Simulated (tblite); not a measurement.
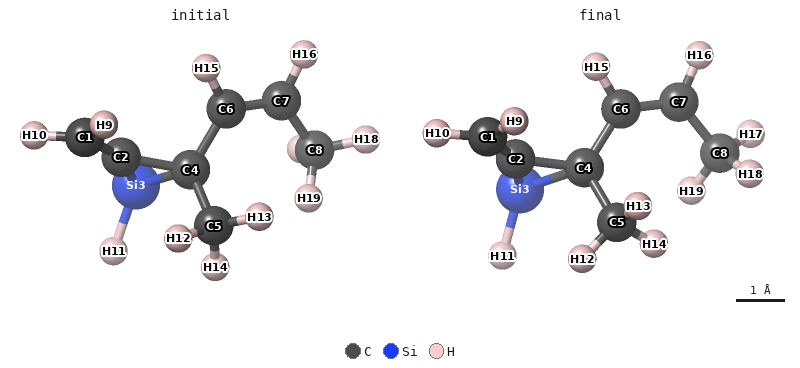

The structure of C7H11Si (multiplicity 2) before (left) and after (right) a relaxation, at one scale.

The picture is a ball-and-stick view, seen at a tilt.

Theory: GFN2-xTB geometry optimisation, gas phase (tblite 0.8.0). 

Question: Summarise the run.

Answer: The energy falls by 45.9 kJ/mol in 164 geometry steps. The atom that moves furthest after the best rigid fit is H17 (1.16 Å). By element the largest moves are H 1.16 Å, Si 0.35 Å, C 0.24 Å. Among the contacts that change: Si3–C4 1.844 → 1.948 Å, C5–H14 1.127 → 1.087 Å, C6–H15 1.113 → 1.085 Å, C1–C2 1.342 → 1.316 Å. Bond angles that change, for instance: C2–C1–H10 114.6° → 122.2°, C4–C5–H14 105.5° → 112.7°, H9–C1–H10 122.7° → 116.0°. Among other motions, torsion angles change about C7–C8 by about 65°, C4–C5 by about 50°.

Cost: the GFN2-xTB geometry optimisation behind this (19 atoms in its input) needed 1.1 s of wall time on one thread of Arm Neoverse V2, with a peak memory of 0.18 GiB. The host was shared, so the time is rough.
